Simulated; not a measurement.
# Bridging oxygens in Mg₁₀Fe₂Ge₂₃O₅₉ glass

A Mg₁₀Fe₂Ge₂₃O₅₉ glass at 3.74 g/cm³. The cell comes from a melt at 4000 K, run with the pair potential of Pedone and co-workers (2006) and cooled to 300 K at 100 K/ps; the structure is a snapshot at 300 K.

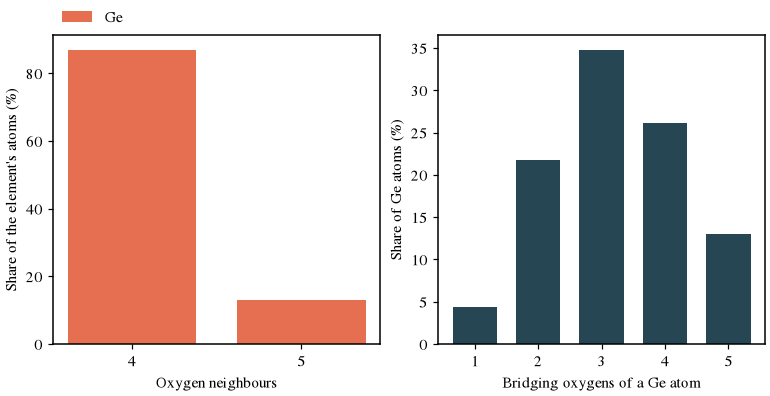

Of the 23 Ge atoms 20 have four oxygen neighbours and 3 have five. Bonds to Mg and Fe aren't counted here. An oxygen bridges where it is bound to two or more Ge atoms: 37 of the 59 oxygens do, 21 hang on one such atom and 1 on none. On average a Ge atom has 3.22 bridging oxygens. Of the 36 pairs of neighbouring units (each a Ge atom with its oxygens), 35 share a corner and 1 an edge.

Unless a measurement is named, the values are calculated.

Run time: 99 s on 4 threads of Arm Neoverse V1, shared host (SCF, PBE, spin-polarised, Mg10Fe2Ge23O59, 94 atoms, k-mesh 1×1×1, cutoff 420 eV).
